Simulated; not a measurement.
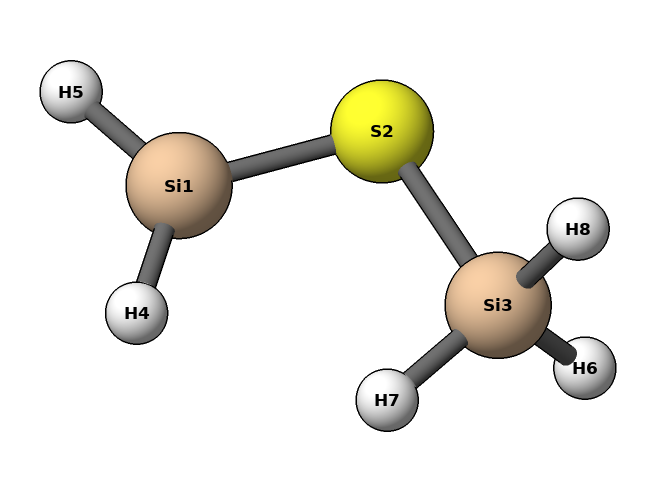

The questions are on Mulliken charges. State: charge +1, singlet. Computed geometry: PBE0-D4/def2-TZVP optimisation. No frequency run is at hand to confirm it as a minimum. Level of theory: RKS PBE0-D4/def2-TZVP.

Question: Which atom carries the highest charge (most positive or least negative)?

Answer: Si1 (0.41 e).

Question: And the lowest?

Answer: S2 (−0.04 e).

Give the Mulliken charges atom by atom.

```tsv
atom	value (e)
Si1	0.41
S2	−0.04
Si3	0.19
H4	0.12
H5	0.13
H6	0.08
H7	0.03
H8	0.08
```

Mulliken values depend strongly on the basis set and can even reverse the polarity of a bond.

Timing: the PBE0-D4/def2-TZVP relaxation behind this (8 atoms in its input) took 65 s of wall time on 2 threads of Arm Neoverse V2. The host was shared, so the time is rough. The program was a development build.
